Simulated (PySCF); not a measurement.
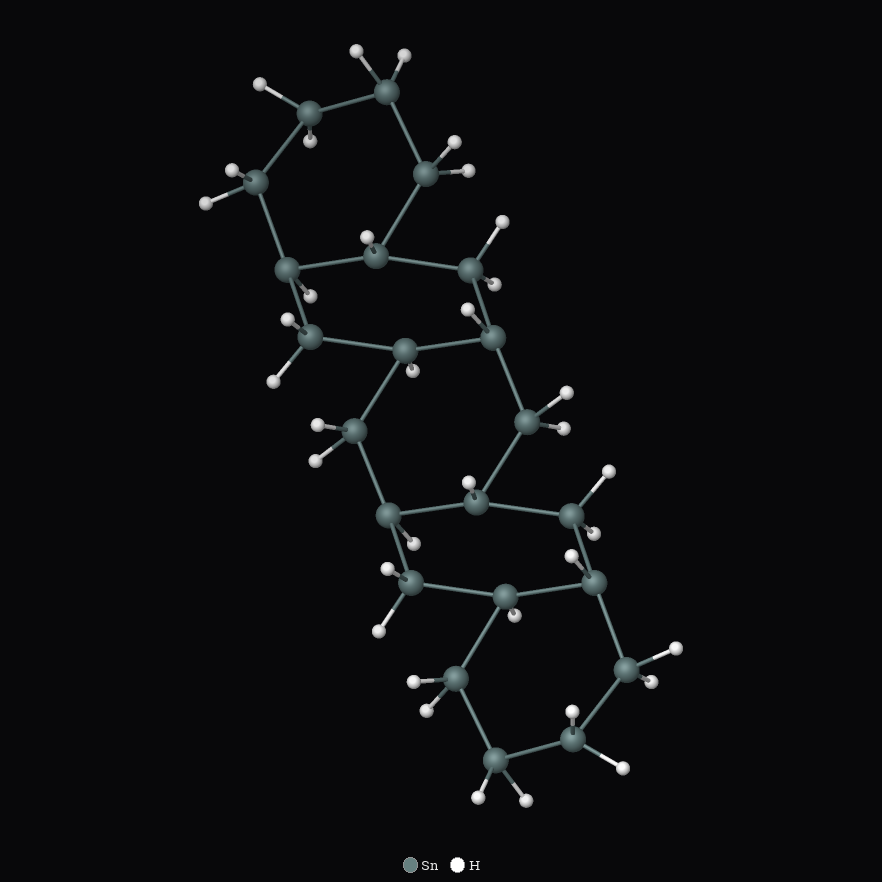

The computed structure is the end point of a GFN1-xTB optimisation. No frequency run is at hand to confirm it as a minimum. Level of theory: PBE/def2-SVP, gas phase, core potentials on Sn (PySCF 2.14.0). Excitations: vertical, linear response.

What does the calculation give?

The species is Sn22H36.
- dipole moment: 0.08 D
- HOMO energy (Kohn–Sham orbital): −5.39 eV
- LUMO energy (Kohn–Sham orbital): −4.02 eV
- HOMO–LUMO gap: 1.37 eV
- mean static polarisability: 1725.5 bohr³
- lowest vertical singlet excitation: 1.44 eV
- its oscillator strength: 0.001
- brightest of the 6 lowest singlets: 1.51 eV
- its oscillator strength: 0.19

The geometry is semi-empirical. Around Sn such bond lengths and angles can be off by a tenth of an ångström or more and by several degrees, and values that hang on the shape move with them.

Time and hardware: the TDDFT PBE/def2-SVP run behind this (58 atoms in its input) took 2.1 min on 4 threads of Arm Neoverse N1, with a peak memory of 2.7 GiB. The host was shared with other jobs, which can slow a run.
